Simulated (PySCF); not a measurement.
## Spin–spin coupling calculation, with input and output: P5 (charge −1)

The run: spin–spin coupling calculation of P5, charge −1, SMILES p1pp[p-]p1. Method and program: B97-D/pcSseg-1 indirect spin-spin coupling, non-relativistic, gas phase (PySCF 2.14.0).

The geometry comes from this level: GFN2-xTB.

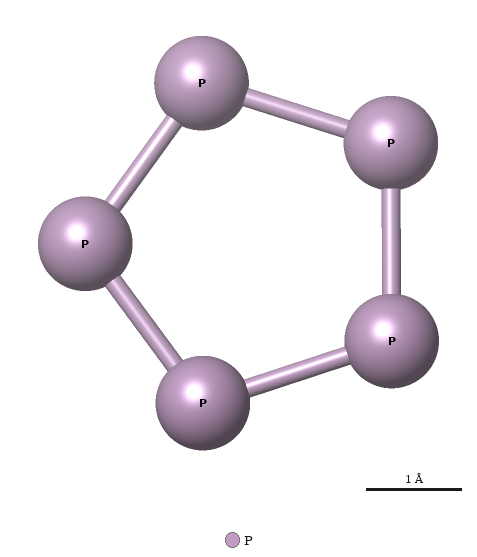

*The structure (ball-and-stick view, seen on its broad side).*

### Input
```
{"job": {"kind": "j", "xc": "B97-D", "basis": "pcSseg-1"}, "charge": -1, "multiplicity": 1}
P      0.219393     1.756323    -0.181708
P     -1.589682     0.714911    -0.329899
P     -1.200287    -1.312861     0.009599
P      0.851417    -1.526339     0.364529
P      1.727781     0.370819     0.249154
```

The first line tells a small driver script what to run in PySCF; the rest is the geometry in Å.

Launch command:
```bash
OMP_NUM_THREADS=1 python <driver script> task.json out
```

### Log
```
coarse grid: 8120 points
cycle   1  E = -1706.7873510276  dE =  5.206e-01  |g| = 2.487e-01  |ddm| = 3.028e+00
cycle   2  E = -1706.7829476479  dE =  4.403e-03  |g| = 3.065e-01  |ddm| = 1.118e+00
cycle   3  E = -1706.8142808261  dE = -3.133e-02  |g| = 2.862e-02  |ddm| = 5.153e-01
cycle   4  E = -1706.8145427264  dE = -2.619e-04  |g| = 9.447e-03  |ddm| = 9.419e-02
cycle   5  E = -1706.8145384417  dE =  4.285e-06  |g| = 7.972e-03  |ddm| = 2.338e-02
cycle   6  E = -1706.8145596648  dE = -2.122e-05  |g| = 3.715e-03  |ddm| = 1.934e-02
cycle   7  E = -1706.8145653340  dE = -5.669e-06  |g| = 5.965e-04  |ddm| = 6.378e-03
final grid: 59632 points
cycle   8  E = -1706.8309475528  dE = -5.978e-05  |g| = 7.973e-03  |ddm| = 1.829e-02
cycle   9  E = -1706.8309427644  dE =  4.788e-06  |g| = 5.350e-03  |ddm| = 1.183e-02
cycle  10  E = -1706.8309357703  dE =  6.994e-06  |g| = 6.389e-03  |ddm| = 1.691e-02
cycle  11  E = -1706.8309506209  dE = -1.485e-05  |g| = 1.797e-03  |ddm| = 1.179e-02
cycle  12  E = -1706.8309518905  dE = -1.270e-06  |g| = 3.225e-04  |ddm| = 3.137e-03
cycle  13  E = -1706.8309519283  dE = -3.783e-08  |g| = 1.867e-05  |ddm| = 4.949e-04
cycle  14  E = -1706.8309519284  dE = -8.595e-11  |g| = 3.570e-06  |ddm| = 3.104e-05
```

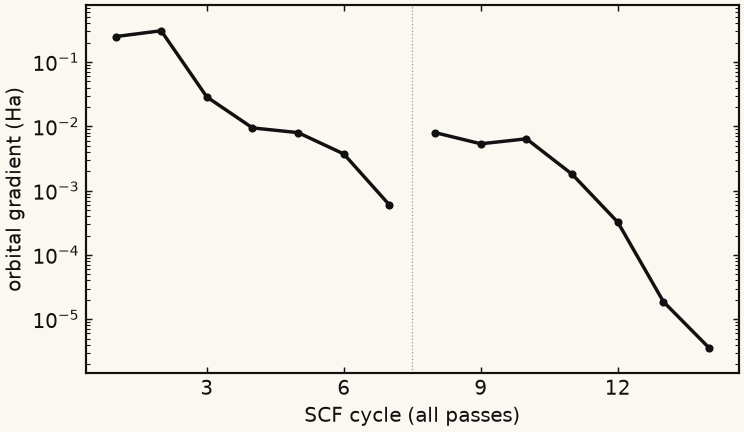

*Convergence of the self-consistent field: orbital gradient against the SCF cycle. The dotted line marks the change from a coarse to the final integration grid.*

The first 7 cycles use a coarse grid, the final grid takes over at cycle 8, and the field converges after 14 cycles in all.

```
converged SCF energy = -1706.8309519284

Indirect spin-spin couplings (Hz)
  i      j    bonds     total        FC       PSO       DSO        SD
  0 P    1 P    1   -373.171  -189.752  -196.376     0.224    12.732
  0 P    2 P    2     18.012    58.345   -44.253    -0.044     3.963
  0 P    3 P    2     17.895    58.247   -44.277    -0.044     3.969
  0 P    4 P    1   -373.069  -189.618  -196.424     0.224    12.749
  1 P    2 P    1   -373.407  -190.034  -196.372     0.224    12.775
  1 P    3 P    2     18.036    58.406   -44.254    -0.043     3.927
  1 P    4 P    2     18.122    58.501   -44.245    -0.043     3.909
  2 P    3 P    1   -372.959  -189.473  -196.434     0.224    12.724
  2 P    4 P    2     18.026    58.401   -44.269    -0.043     3.937
  3 P    4 P    1   -373.387  -189.961  -196.453     0.224    12.804
```

### Summary

```json
{"quantity": "outcome", "value": "converged"}
{"quantity": "total energy", "value": "−1706.830952 hartree"}
{"quantity": "HOMO", "value": "−1.38 eV"}
{"quantity": "LUMO", "value": "1.75 eV"}
{"quantity": "hardware", "value": "1 CPU thread, shared host"}
{"quantity": "wall time", "value": "12 s"}
{"quantity": "peak memory", "value": "0.46 GiB"}
```

Settings chosen away from the usual ones: B97-D/pcSseg-1.

Hardware: one thread of Arm Neoverse V1. The machine was shared with other jobs.
